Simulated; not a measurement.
InAg3

```
Ag In
1.0
     5.87103    0.00000    0.00000
    -2.93551    5.08446    0.00000
     0.00000    0.00000    4.74862
Ag In
6 2
Direct
  0.16486 0.32971 0.25000
  0.67029 0.83514 0.25000
  0.16486 0.83514 0.25000
  0.83514 0.67029 0.75000
  0.32971 0.16486 0.75000
  0.83514 0.16486 0.75000
  0.66667 0.33333 0.25000
  0.33333 0.66667 0.75000
```

Space group P6₃/mmc; a generated structure, not necessarily the stable one.

The calculation used DFT PBEsol, scalar-relativistic, plane waves, PAW.

What can the converged valence pseudo-density and electron localisation function tell about the bonding?

Answer. Ag–Ag (2.90 Å): ρ at the midpoint is about 0.22 e/Å³; the ELF is about 0.20 at the midpoint (no shared electron pair shows on this line).
In–Ag (2.94 Å): ρ at the midpoint is about 0.21 e/Å³; the ELF is about 0.25 at the midpoint: no shared electron pair shows on this line.
Ag–Ag (2.97 Å): the density is about 0.2 e/Å³ at the midpoint; the ELF is about 0.15 at the midpoint; no localised pair shows between them.

Does the calculation give a band gap?

Answer. It is gapless in this calculation (a metal or semimetal).

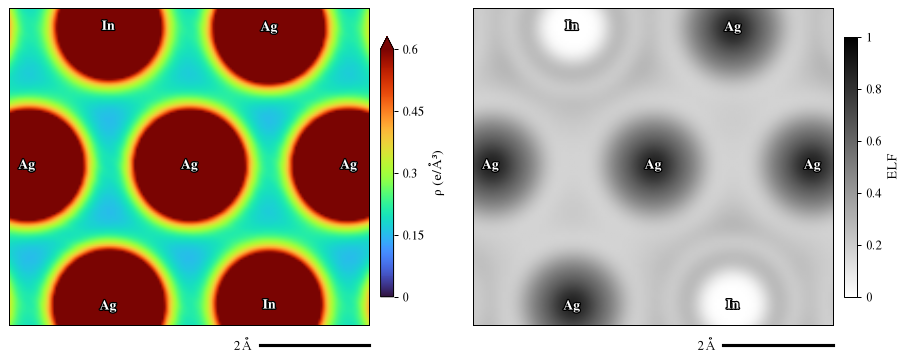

Computed valence pseudo-density and electron localisation function on the (001) plane of the conventional cell, in this order. 

The PBEsol cell relaxation behind this (8 atoms in its input) needed 24 s on 16 threads of Intel Xeon Platinum 8375C (Ice Lake), with a peak memory of 1.6 GiB. Launch command: `dft run input.yaml --threads 16 --pin off --max-ram 32768MiB --backend cpu --events-out ev --progress --plain --runs-dir out`. The host was shared, so the time is rough. The program was a development build.
